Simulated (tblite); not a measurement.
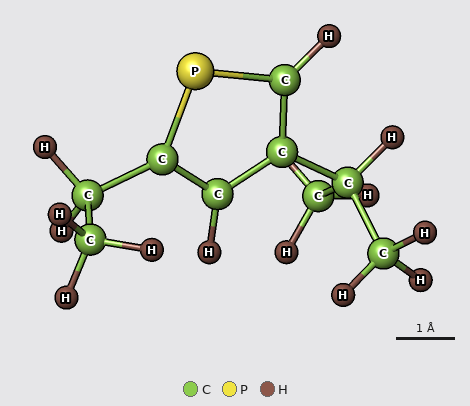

Figure 1. The input geometry (ball-and-stick view, seen at a tilt).

## Geometry relaxation of C$_{9}$H$_{14}$P (charge −1)

- system: C$_{9}$H$_{14}$P, charge −1, SMILES CCc1cc(C(C)C)c[p-]1
- method: GFN2-xTB geometry optimisation, gas phase (tblite 0.8.0)

Input:
```
{"job": {"kind": "relax", "xc": "GFN2-xTB", "basis": "xTB"}, "charge": -1, "multiplicity": 1}
C      3.549600     0.836900    -0.046800
C      2.852500    -0.394600    -0.536000
C      1.534200    -0.643700     0.110800
C      0.331800    -0.181300    -0.366800
C     -0.764600    -0.512300     0.361700
C     -2.161800    -0.077400    -0.047800
C     -2.285400     1.427900    -0.037900
C     -2.489700    -0.692500    -1.373400
C     -0.548200    -1.266500     1.479500
P      1.227000    -1.513700     1.520100
H      4.438500     0.683300     0.561200
H      2.856200     1.501200     0.552900
H      3.835600     1.438600    -0.926900
H      2.817500    -0.409500    -1.638600
H      3.524900    -1.262100    -0.265300
H      0.275100     0.420200    -1.276300
H     -2.856900    -0.473400     0.713600
H     -2.467800     1.736400     1.034900
H     -1.445900     1.971800    -0.454800
H     -3.224400     1.680400    -0.554400
H     -3.607300    -0.748800    -1.514500
H     -2.022300    -0.106900    -2.205800
H     -2.128800    -1.739700    -1.456300
H     -1.251500    -1.654600     2.207900
```

The first line tells a small driver script what to run in tblite; the rest is the geometry in Å.

Run on 1 CPU thread, shared host.

Launched with:
```bash
OMP_NUM_THREADS=1 python <driver script> task.json out
```

What the program printed:
```
step      E/eV     max force
  0    -791.54768    3.633
  1    -791.98356    1.023
  2    -792.06463    0.676
  3    -792.12353    0.412
  4    -792.15457    0.357
  5    -792.17120    0.322
  6    -792.18288    0.250
  7    -792.19001    0.207
  8    -792.19521    0.179
  9    -792.19918    0.187
 10    -792.20217    0.125
 11    -792.20437    0.125
 12    -792.20609    0.086
 13    -792.20749    0.076
 14    -792.20888    0.087
 15    -792.21054    0.131
 16    -792.21276    0.136
 17    -792.21563    0.149
 18    -792.21899    0.140
 19    -792.22232    0.140
 20    -792.22517    0.109
 21    -792.22761    0.100
 22    -792.22991    0.116
 23    -792.23215    0.113
 24    -792.23433    0.112
 25    -792.23650    0.108
 26    -792.23891    0.122
 27    -792.24198    0.143
 28    -792.24580    0.160
 29    -792.24957    0.159
 30    -792.25305    0.163
 31    -792.25674    0.172
 32    -792.25843    0.271
 33    -792.26346    0.173
 34    -792.26699    0.108
 35    -792.27311    0.120
 36    -792.27582    0.177
 37    -792.27950    0.163
 38    -792.28392    0.116
 39    -792.28724    0.128
 40    -792.29025    0.122
 41    -792.29267    0.224
 42    -792.29612    0.123
 43    -792.29972    0.092
 44    -792.30423    0.114
 45    -792.30685    0.110
 46    -792.31010    0.121
 47    -792.31255    0.141
 48    -792.31383    0.136
 49    -792.31648    0.082
 50    -792.31894    0.090
 51    -792.32247    0.116
 52    -792.32662    0.145
 53    -792.33081    0.182
 54    -792.33403    0.136
 55    -792.33722    0.123
 56    -792.33961    0.109
 57    -792.34255    0.120
 58    -792.34538    0.132
 59    -792.34765    0.102
 60    -792.34964    0.093
 61    -792.35116    0.088
 62    -792.35246    0.078
 63    -792.35350    0.064
 64    -792.35444    0.076
 65    -792.35537    0.078
 66    -792.35634    0.068
 67    -792.35726    0.060
 68    -792.35805    0.049
 69    -792.35868    0.049
 70    -792.35919    0.042
 71    -792.35960    0.044
 72    -792.35995    0.037
 73    -792.36023    0.032
 74    -792.36045    0.027
 75    -792.36061    0.027
 76    -792.36076    0.026
 77    -792.36094    0.028
 78    -792.36114    0.029
 79    -792.36133    0.029
 80    -792.36151    0.034
 81    -792.36170    0.038
 82    -792.36194    0.036
 83    -792.36220    0.029
 84    -792.36241    0.027
 85    -792.36255    0.024
 86    -792.36266    0.019
 87    -792.36276    0.018
 88    -792.36283    0.014
 89    -792.36286    0.010
```

Trajectory as extended XYZ (Å, eV, eV/Å), 9 of the 90 frames kept, from step=0 to step=89:
```
24
Properties=species:S:1:pos:R:3:forces:R:3 step=0 energy=-791.54768
C     3.5496    0.8369   -0.0468   -0.3530   2.3560   0.1010
C     2.8525   -0.3946   -0.5360    0.9880  -2.0240   0.3000
C     1.5342   -0.6437    0.1108   -0.1820   0.7110  -1.2960
C     0.3318   -0.1813   -0.3668    0.7590   1.2170  -1.9160
C    -0.7646   -0.5123    0.3617   -2.5830   0.2630   0.3890
C    -2.1618   -0.0774   -0.0478    0.7790  -0.5790   0.8900
C    -2.2854    1.4279   -0.0379   -1.4230   0.5450   1.1600
C    -2.4897   -0.6925   -1.3734   -0.8040  -0.5010  -1.5120
C    -0.5482   -1.2665    1.4795    2.1390  -0.2450  -0.0060
P     1.2270   -1.5137    1.5201   -0.4000  -1.9700   3.0260
H     4.4385    0.6833    0.5612   -0.0940  -0.2350  -0.0230
H     2.8562    1.5012    0.5529    0.6050  -0.7720  -0.5220
H     3.8356    1.4386   -0.9269    0.1670   0.0270   0.3640
H     2.8175   -0.4095   -1.6386   -0.3910   0.1330   0.2540
H     3.5249   -1.2621   -0.2653   -0.5370   0.4500  -0.2550
H     0.2751    0.4202   -1.2763   -0.0330  -0.0470   0.0190
H    -2.8569   -0.4734    0.7136    0.0290   0.0040  -0.1840
H    -2.4678    1.7364    1.0349    0.5630  -0.0150  -1.0340
H    -1.4459    1.9718   -0.4548   -0.0330  -0.1650   0.0040
H    -3.2244    1.6804   -0.5544    0.3050   0.2810  -0.1360
H    -3.6073   -0.7488   -1.5145    0.8930   0.2670  -0.1710
H    -2.0223   -0.1069   -2.2058   -0.5120  -0.5130   0.6130
H    -2.1288   -1.7397   -1.4563   -0.0710   0.6620   0.1730
H    -1.2515   -1.6546    2.2079    0.1900   0.1520  -0.2360
24
Properties=species:S:1:pos:R:3:forces:R:3 step=11 energy=-792.20437
C     3.5471    0.8783   -0.0551   -0.0220  -0.0310  -0.0320
C     2.8802   -0.4367   -0.5075   -0.1150  -0.0420   0.0230
C     1.5332   -0.6576    0.1230   -0.0320  -0.0310   0.0390
C     0.3546   -0.1524   -0.3902    0.0520   0.0290  -0.0290
C    -0.7794   -0.4835    0.3651    0.0150  -0.0050  -0.0170
C    -2.1844   -0.0988   -0.0211    0.0600  -0.0160   0.0410
C    -2.3544    1.4268   -0.0133   -0.0100  -0.0460  -0.0160
C    -2.5237   -0.6932   -1.3950    0.0110   0.0290   0.0370
C    -0.4508   -1.2527    1.4619   -0.0180  -0.0100   0.0110
P     1.2571   -1.5847    1.5904   -0.0020   0.0120   0.0330
H     4.4205    0.6798    0.5628   -0.0200   0.0140   0.0560
H     2.8451    1.4699    0.5282   -0.0080  -0.0130   0.0060
H     3.8665    1.4769   -0.9075    0.0350   0.0200  -0.0440
H     2.7421   -0.4223   -1.5960    0.0830   0.0110   0.0000
H     3.5327   -1.2793   -0.2605   -0.0010   0.0410  -0.0520
H     0.3160    0.4284   -1.3050    0.0290   0.0320  -0.0190
H    -2.8787   -0.5315    0.7127    0.0160  -0.0010   0.0010
H    -2.4354    1.7913    1.0100    0.0400  -0.0050  -0.0160
H    -1.4852    1.8964   -0.4693   -0.0330  -0.0060  -0.0330
H    -3.2455    1.7370   -0.5623   -0.0460  -0.0300   0.0170
H    -3.6000   -0.7075   -1.5738   -0.0360   0.0490  -0.0080
H    -2.0503   -0.1204   -2.1886    0.0470   0.0200  -0.0060
H    -2.1477   -1.7130   -1.4435   -0.0460  -0.0180  -0.0220
H    -1.1714   -1.6313    2.1756    0.0010  -0.0010   0.0290
24
Properties=species:S:1:pos:R:3:forces:R:3 step=22 energy=-792.22991
C     3.5326    0.8759   -0.0498    0.0020  -0.0310  -0.0230
C     2.8892   -0.4483   -0.5141   -0.0100   0.0380   0.0310
C     1.5502   -0.6769    0.1298    0.0030   0.0090  -0.0340
C     0.3788   -0.1571   -0.3853    0.0180   0.0080  -0.0210
C    -0.7609   -0.4845    0.3642    0.0570  -0.0120  -0.0230
C    -2.1718   -0.1186   -0.0123    0.0450  -0.0020   0.0020
C    -2.3747    1.3994   -0.0208    0.0100   0.0150   0.0150
C    -2.5318   -0.6718   -1.3950    0.0130   0.0070  -0.0260
C    -0.4343   -1.2413    1.4714   -0.0040   0.0000   0.0010
P     1.2727   -1.5745    1.6147   -0.0310  -0.0190  -0.0400
H     4.3647    0.6846    0.6272   -0.0600   0.0530   0.0100
H     2.7938    1.4790    0.4795    0.0740  -0.0520  -0.0620
H     3.9032    1.4551   -0.8989    0.0380  -0.0200   0.0620
H     2.7551   -0.4131   -1.6053   -0.0060  -0.0380   0.0920
H     3.5591   -1.2858   -0.2873   -0.0480   0.1010  -0.0300
H     0.3705    0.4461   -1.2877   -0.0670  -0.0440  -0.0240
H    -2.8493   -0.5645    0.7292   -0.0180   0.0150  -0.0240
H    -2.3588    1.7960    0.9926    0.0020   0.0060   0.0000
H    -1.5694    1.8703   -0.5805   -0.0130   0.0190  -0.0140
H    -3.3242    1.6617   -0.4935   -0.0150   0.0320   0.0780
H    -3.6016   -0.5664   -1.5923    0.0160  -0.0240  -0.0100
H    -1.9874   -0.1198   -2.1583    0.0230  -0.0380  -0.0380
H    -2.2570   -1.7218   -1.4742   -0.0320   0.0050   0.0390
H    -1.1602   -1.6040    2.1876    0.0040  -0.0270   0.0380
24
Properties=species:S:1:pos:R:3:forces:R:3 step=33 energy=-792.26346
C     3.5298    0.8860   -0.0406   -0.0020  -0.0280   0.0080
C     2.8986   -0.4427   -0.5159    0.0850   0.1490   0.0200
C     1.5592   -0.6811    0.1221    0.0310  -0.0660  -0.0550
C     0.3836   -0.1796   -0.4011   -0.0090  -0.0120   0.0190
C    -0.7517   -0.4954    0.3572   -0.0060  -0.0360  -0.0050
C    -2.1563   -0.1174   -0.0230   -0.0890  -0.0280  -0.0560
C    -2.3899    1.3963   -0.0013    0.0390   0.0300  -0.0030
C    -2.5241   -0.6579   -1.4103   -0.0420  -0.0340  -0.0380
C    -0.4273   -1.2510    1.4675    0.0470   0.0380   0.0280
P     1.2788   -1.5859    1.6010    0.0560   0.0190   0.0370
H     4.2485    0.7130    0.7621   -0.1020  -0.0230  -0.0330
H     2.7502    1.5409    0.3533    0.0870  -0.0350  -0.1340
H     4.0501    1.4025   -0.8546   -0.0560  -0.0680   0.0900
H     2.7605   -0.4019   -1.6068    0.0310  -0.0010   0.0930
H     3.5892   -1.2655   -0.2949   -0.1110   0.0640  -0.0340
H     0.3448    0.3873   -1.3231    0.0430   0.0590  -0.0410
H    -2.8391   -0.5752    0.7058   -0.0210   0.0000   0.0260
H    -2.1965    1.8020    0.9883   -0.0040  -0.0180   0.0710
H    -1.7225    1.8954   -0.6994    0.0480  -0.0230  -0.0500
H    -3.4190    1.6299   -0.2845    0.0030   0.0230   0.0370
H    -3.5633   -0.4156   -1.6507    0.0260  -0.0500  -0.0180
H    -1.8870   -0.2258   -2.1808    0.0120   0.0270   0.0810
H    -2.3974   -1.7388   -1.4433   -0.0140   0.0100   0.0330
H    -1.1309   -1.5998    2.2139   -0.0520   0.0040  -0.0740
24
Properties=species:S:1:pos:R:3:forces:R:3 step=44 energy=-792.30423
C     3.5193    0.8939   -0.0298    0.0530   0.0860   0.0530
C     2.9024   -0.4164   -0.5275   -0.0800  -0.0090   0.0330
C     1.5606   -0.6724    0.0975   -0.0710  -0.0140  -0.0130
C     0.3808   -0.1992   -0.4454   -0.0480   0.0710   0.0650
C    -0.7542   -0.5124    0.3197   -0.0380  -0.0280   0.0090
C    -2.1717   -0.1362   -0.0286    0.0150   0.0770   0.0320
C    -2.3800    1.3824    0.0370    0.0080   0.0550  -0.0010
C    -2.5346   -0.6689   -1.4159   -0.0220  -0.0010   0.0060
C    -0.4231   -1.2333    1.4489    0.0350  -0.0360  -0.0060
P     1.2857   -1.5423    1.6004    0.0660   0.0010  -0.0220
H     4.0033    0.7451    0.9332   -0.0270  -0.0260   0.0280
H     2.7416    1.6437    0.1101    0.0170  -0.0010  -0.1070
H     4.2602    1.2772   -0.7365    0.0110  -0.0010   0.0470
H     2.7755   -0.3524   -1.6161    0.0110  -0.0380   0.0010
H     3.5885   -1.2396   -0.3072   -0.0080   0.0040  -0.0570
H     0.3522    0.3683   -1.3724   -0.0020  -0.0330   0.0560
H    -2.8478   -0.5862    0.7135    0.0660  -0.0510  -0.0290
H    -1.9810    1.7725    0.9738   -0.0320  -0.0370  -0.0510
H    -1.8612    1.8761   -0.7839    0.0090  -0.0260   0.0280
H    -3.4433    1.6370   -0.0196    0.0750  -0.0110  -0.0390
H    -3.5132   -0.3179   -1.7490   -0.0360   0.0340   0.0380
H    -1.7844   -0.3440   -2.1327   -0.0390  -0.0090  -0.0490
H    -2.5460   -1.7563   -1.4011    0.0360  -0.0340  -0.0290
H    -1.1413   -1.5989    2.1726    0.0000   0.0280   0.0090
24
Properties=species:S:1:pos:R:3:forces:R:3 step=56 energy=-792.33961
C     3.5176    0.9048   -0.0289   -0.0360  -0.0720  -0.0130
C     2.8870   -0.3920   -0.5449    0.0210   0.0070  -0.0020
C     1.5561   -0.6449    0.0977   -0.0400  -0.0050  -0.0560
C     0.3728   -0.1711   -0.4293   -0.0820  -0.0350   0.0020
C    -0.7535   -0.5250    0.3258   -0.0430  -0.0160   0.0410
C    -2.1676   -0.1520   -0.0271   -0.0010  -0.0710  -0.0310
C    -2.3412    1.3682    0.0357    0.0040  -0.0530   0.0040
C    -2.5570   -0.6791   -1.4131   -0.0160   0.0090   0.0240
C    -0.4126   -1.2485    1.4507    0.0160  -0.0170  -0.0060
P     1.3035   -1.5385    1.5910   -0.0310   0.0310  -0.0270
H     3.7681    0.7788    1.0211    0.0270   0.0590   0.0400
H     2.8013    1.7214   -0.1120    0.0230  -0.0150  -0.0200
H     4.4183    1.1698   -0.5880    0.0170  -0.0310   0.0320
H     2.7560   -0.3173   -1.6335    0.0040  -0.0110   0.0310
H     3.5547   -1.2341   -0.3399    0.0870   0.0630  -0.0210
H     0.3229    0.4072   -1.3468    0.0430  -0.0280   0.0070
H    -2.8346   -0.6205    0.7114   -0.0140   0.0970   0.0020
H    -1.9348    1.7370    0.9724    0.0100   0.0630   0.0800
H    -1.7952    1.8353   -0.7791    0.0450   0.0380  -0.0340
H    -3.3875    1.6657   -0.0323   -0.0880  -0.0180  -0.0390
H    -3.5524   -0.3306   -1.6967   -0.0240  -0.0040  -0.0050
H    -1.8451   -0.3395   -2.1644   -0.0290  -0.0100   0.0560
H    -2.5592   -1.7684   -1.4111    0.0380   0.0300  -0.0160
H    -1.1295   -1.6067    2.1826    0.0690  -0.0100  -0.0500
24
Properties=species:S:1:pos:R:3:forces:R:3 step=67 energy=-792.35726
C     3.5214    0.9086   -0.0236   -0.0090  -0.0190  -0.0160
C     2.8870   -0.3806   -0.5497   -0.0330  -0.0310  -0.0100
C     1.5514   -0.6501    0.0808   -0.0180   0.0200   0.0170
C     0.3595   -0.1805   -0.4329   -0.0160  -0.0220  -0.0160
C    -0.7628   -0.5402    0.3280   -0.0130   0.0160   0.0020
C    -2.1755   -0.1480   -0.0163   -0.0250   0.0210  -0.0240
C    -2.3237    1.3761    0.0252   -0.0060   0.0240   0.0100
C    -2.5815   -0.6840   -1.3927   -0.0030  -0.0060  -0.0220
C    -0.4075   -1.2751    1.4406    0.0110   0.0090   0.0070
P     1.3091   -1.5493    1.5723    0.0490  -0.0200  -0.0280
H     3.6838    0.8229    1.0488   -0.0140   0.0000   0.0000
H     2.8585    1.7551   -0.2011    0.0150  -0.0290  -0.0050
H     4.4789    1.1006   -0.5135    0.0140   0.0320   0.0130
H     2.7597   -0.2999   -1.6371    0.0110   0.0280  -0.0160
H     3.5692   -1.2145   -0.3577    0.0060   0.0070   0.0390
H     0.3037    0.4007   -1.3477    0.0270  -0.0100  -0.0130
H    -2.8574   -0.5772    0.7312    0.0410  -0.0170   0.0260
H    -2.0057    1.7441    0.9984   -0.0040   0.0310   0.0100
H    -1.6910    1.8353   -0.7329   -0.0260  -0.0150   0.0190
H    -3.3573    1.6879   -0.1451    0.0090  -0.0240  -0.0250
H    -3.6101   -0.4119   -1.6453    0.0210   0.0090   0.0480
H    -1.9231   -0.2797   -2.1587    0.0040  -0.0100   0.0000
H    -2.4960   -1.7692   -1.4101    0.0080   0.0080   0.0000
H    -1.1024   -1.6513    2.1802   -0.0510  -0.0040  -0.0130
24
Properties=species:S:1:pos:R:3:forces:R:3 step=78 energy=-792.36114
C     3.5192    0.9068   -0.0224    0.0050  -0.0090   0.0040
C     2.8919   -0.3846   -0.5521    0.0060  -0.0080  -0.0050
C     1.5547   -0.6564    0.0732    0.0010   0.0090  -0.0030
C     0.3650   -0.1822   -0.4406   -0.0020  -0.0050  -0.0040
C    -0.7559   -0.5341    0.3254    0.0020  -0.0010   0.0050
C    -2.1698   -0.1428   -0.0074    0.0050   0.0120   0.0080
C    -2.3304    1.3802    0.0233   -0.0100   0.0180   0.0050
C    -2.5846   -0.6802   -1.3793   -0.0010   0.0000  -0.0150
C    -0.4037   -1.2778    1.4333    0.0110   0.0000   0.0010
P     1.3123   -1.5650    1.5584    0.0020  -0.0040  -0.0050
H     3.6592    0.8275    1.0538   -0.0220   0.0040   0.0000
H     2.8612    1.7521   -0.2204    0.0060  -0.0120   0.0070
H     4.4883    1.0983   -0.4903   -0.0060   0.0070  -0.0010
H     2.7727   -0.2998   -1.6405    0.0120  -0.0110  -0.0030
H     3.5745   -1.2157   -0.3502    0.0090   0.0010   0.0040
H     0.3148    0.3920   -1.3604    0.0030   0.0100   0.0120
H    -2.8380   -0.5771    0.7495    0.0030   0.0050   0.0020
H    -2.0492    1.7693    1.0008   -0.0090  -0.0210  -0.0130
H    -1.6782    1.8341   -0.7208   -0.0250   0.0090   0.0110
H    -3.3620    1.6738   -0.1880    0.0210   0.0070  -0.0010
H    -3.6197   -0.4170   -1.6078   -0.0140  -0.0170  -0.0080
H    -1.9436   -0.2620   -2.1522    0.0050   0.0070  -0.0100
H    -2.4813   -1.7631   -1.4072   -0.0140  -0.0080   0.0170
H    -1.1094   -1.6566    2.1631    0.0120   0.0080  -0.0070
24
Properties=species:S:1:pos:R:3:forces:R:3 step=89 energy=-792.36286
C     3.5131    0.9032   -0.0197    0.0040   0.0030   0.0060
C     2.9031   -0.3930   -0.5569    0.0040   0.0030   0.0020
C     1.5604   -0.6625    0.0575    0.0000  -0.0010  -0.0040
C     0.3728   -0.1762   -0.4506   -0.0020  -0.0010   0.0000
C    -0.7484   -0.5244    0.3173    0.0010   0.0060   0.0070
C    -2.1654   -0.1343   -0.0075   -0.0010  -0.0060   0.0000
C    -2.3384    1.3875    0.0257   -0.0010  -0.0060   0.0010
C    -2.5901   -0.6832   -1.3727    0.0010   0.0000  -0.0040
C    -0.3962   -1.2744    1.4212   -0.0010  -0.0060  -0.0020
P     1.3173   -1.5746    1.5402   -0.0040  -0.0060  -0.0070
H     3.6141    0.8302    1.0612    0.0000   0.0060   0.0020
H     2.8599    1.7455   -0.2431    0.0040  -0.0010  -0.0040
H     4.4971    1.0947   -0.4553   -0.0090   0.0020  -0.0040
H     2.8009   -0.3163   -1.6476    0.0050  -0.0020   0.0020
H     3.5869   -1.2189   -0.3381   -0.0040  -0.0040   0.0000
H     0.3243    0.4074   -1.3643    0.0010   0.0030   0.0020
H    -2.8244   -0.5705    0.7563   -0.0060   0.0050   0.0020
H    -2.0673    1.7708    1.0077    0.0030   0.0030  -0.0070
H    -1.6885    1.8540   -0.7121   -0.0020  -0.0040   0.0040
H    -3.3709    1.6731   -0.1896    0.0030   0.0010   0.0020
H    -3.6284   -0.4274   -1.5971   -0.0010  -0.0010   0.0030
H    -1.9559   -0.2718   -2.1552    0.0020   0.0010  -0.0010
H    -2.4861   -1.7665   -1.3872    0.0000   0.0020   0.0000
H    -1.1016   -1.6527    2.1511    0.0010   0.0040   0.0010
```

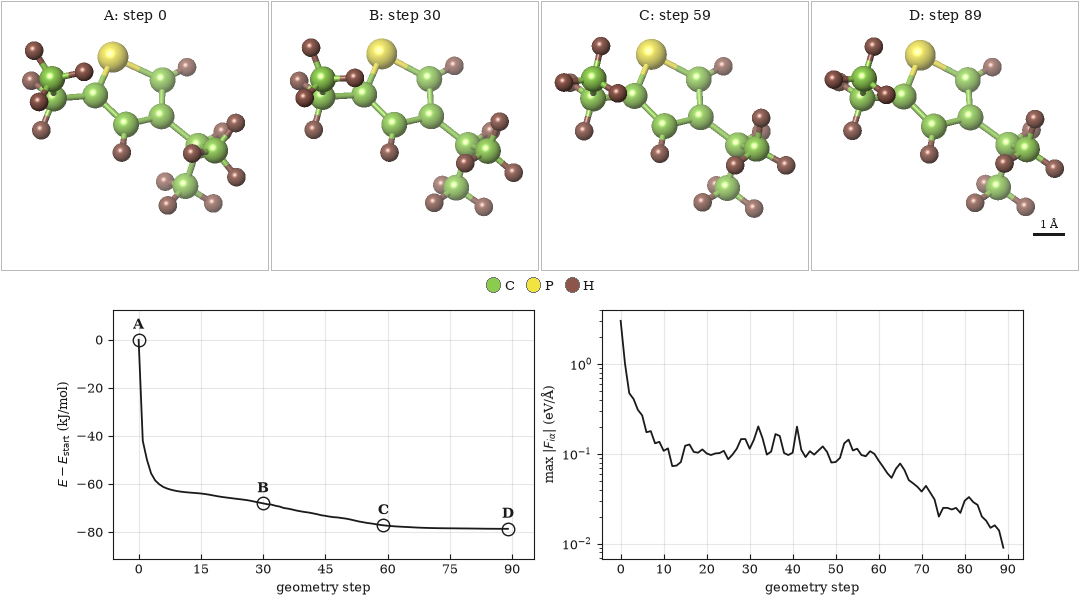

Figure 2. Frames of the relaxation (ball-and-stick view, seen at a tilt) above the curves, on which the letters mark them (steps are counted from 0).

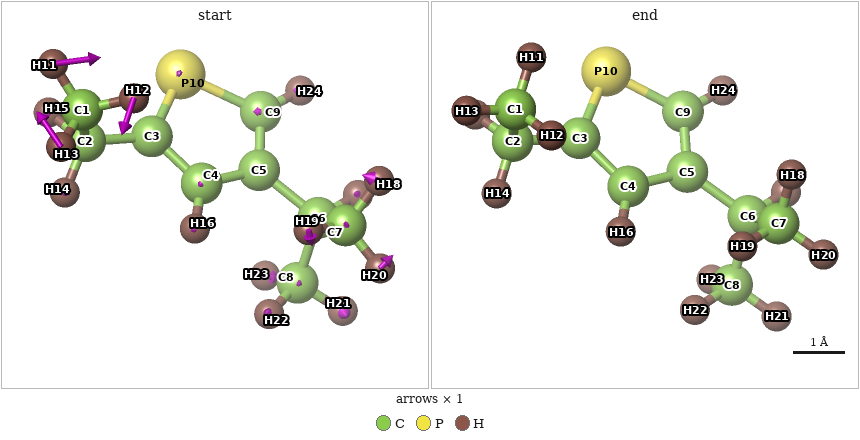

Figure 3. Before (left) and after (right) the relaxation, at one scale (ball-and-stick view, seen at a tilt). The pink arrows give the displacements, at true length. The atom that moves furthest after the best rigid fit is H11 (0.98 Å). Largest moves by element: H 0.98 Å, C 0.16 Å, P 0.11 Å. Among the contacts that change: C3–P10 1.684 → 1.758 Å, C9–P10 1.793 → 1.744 Å, C4–C5 1.357 → 1.403 Å, C1–H12 1.132 → 1.089 Å. Among the angles that change: C5–C9–P10 104.6° → 113.5°, C2–C1–H11 116.5° → 109.2°, C5–C9–H24 130.1° → 124.2°. After 89 geometry steps the energy has fallen by 78.7 kJ/mol. Largest force component: 3 eV/Å at the start, 0.009 eV/Å at the end. (Atoms are counted from 1 in the order of the input.)

Results in brief:

```tsv
quantity	value
outcome	converged
total energy	−792.3629 eV
wall time	0.89 s
peak memory	0.18 GiB
```

Hardware: one thread of Intel Xeon Platinum 8488C. The machine was shared with other jobs.
